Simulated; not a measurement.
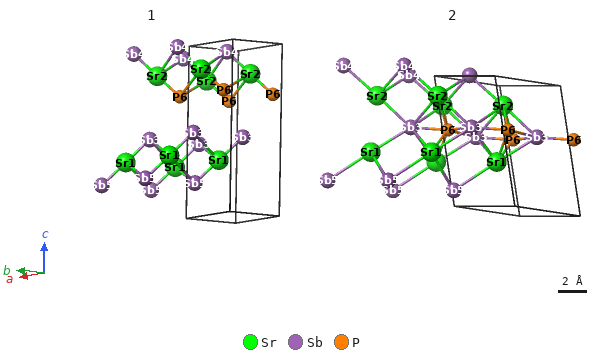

Two geometries of a crystal of Sr2Sb3P (built on the Hg2I3Br-8 type type), drawn at one scale. One is the start of a relaxation, the other its converged end. A ball-and-stick model of the cell of the calculation, repeated 2 × 2 × 1 with one cell outlined, seen from a free direction.

Level of theory: DFT, PBEsol, plane waves, PAW. Settings: plane-wave cutoff 420 eV; k-point mesh 6 × 6 × 2; occupations fermi dirac; smearing width 0.03 eV; no spin polarisation; cell and atoms relaxed; force threshold 0.01 eV/Å; at most 120 steps.

Q: Which of the two is the end point?

A: Structure 2 is the relaxed one. After 42 accepted moves (44 points after the start) the energy has fallen by 1911 meV per atom. The largest force component goes from 4.5 to 0.0063 eV/Å. Pressure: 8.52 GPa at the start and −0.01 GPa at the end. At 2 points the geometry stayed and the basis and grid were re-selected for the new cell (energy shift of 35.6 meV per atom at most each time). The largest move relative to the cell is that of P6, 1.91 Å along [−1 −1 −1]. Largest moves by element: P 1.91 Å, Sb 1.66 Å, Sr 1.35 Å. Cell: a = b 4.205 → 5.120 Å (+21.8 %), c 12.955 → 9.937 Å (−23.3 %), α 91.2° → 77.1°, β 91.2° → 77.1°, γ 69.4° → 46.6°. Volume −14.3 %. Some distances before and after: Sr2–P6 2.292 → 5.868 Å, Sr2–Sb3 6.708 → 3.584 Å, Sr1–P6 5.438 → 3.046 Å, Sr2–Sb5 5.415 → 3.696 Å. New near contacts form: Sb3–P6 (3.90 → 2.75 Å), Sb3–P6 (4.14 → 2.82 Å), Sb4–Sb5 (3.79 → 2.92 Å), Sb4–Sb5 (4.15 → 2.96 Å). Near contacts open: Sr2–P6 (2.29 → 5.87 Å). Among the angles between lasting bonds that change: Sb4–Sr2–P6 177.6° → 131.1°, Sb4–Sr2–P6 87.2° → 128.6°, Sb5–Sr1–Sb5 90.9° → 69.4°. The space group stays Cm (No. 8).

Run time: a run of the PBEsol relaxation behind this (6 atoms in its input) took 5 min (wall time) on 2 threads of AMD EPYC 7R13 (Zen 3), with a peak memory of 0.7 GiB. The command was `dft run input.yaml --threads 2 --pin off --max-ram 29491MiB --backend cpu --events-out ev --progress --plain --runs-dir out`. The host was shared with other jobs. The program was a development build.
